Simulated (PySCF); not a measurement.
```xyz
6
charge -1, multiplicity 1
F     0.1896    0.7146   -0.7510
C     0.0703   -0.5905   -0.4834
Cl    1.4266   -0.9656    0.4993
C    -0.6115   -1.5143   -1.2186
S    -1.8631   -1.1739   -2.3889
H    -0.5628   -2.4220   -0.7585
```

Geometry: a frame of a GFN2-xTB molecular-dynamics simulation, not a minimum.

What structure does this define?

It has 6 atoms: 2 carbon, 1 hydrogen, 1 chlorine, 1 fluorine and 1 sulfur (C2HClFS(-)). As SMILES it reads `F/C(Cl)=C\[S-]`. It has no ring. Among its groups: alkene, C–F bond, C–Cl bond.

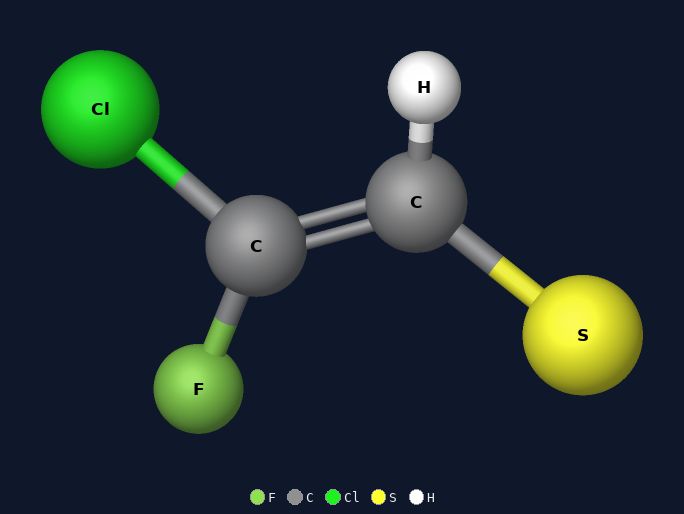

The PBE0/pcSseg-1 NMR shielding run behind this (6 atoms in its input) took 4.5 s of wall time on one thread of Intel Xeon Platinum 8488C, with a peak memory of 0.46 GiB. The host was shared with other jobs.
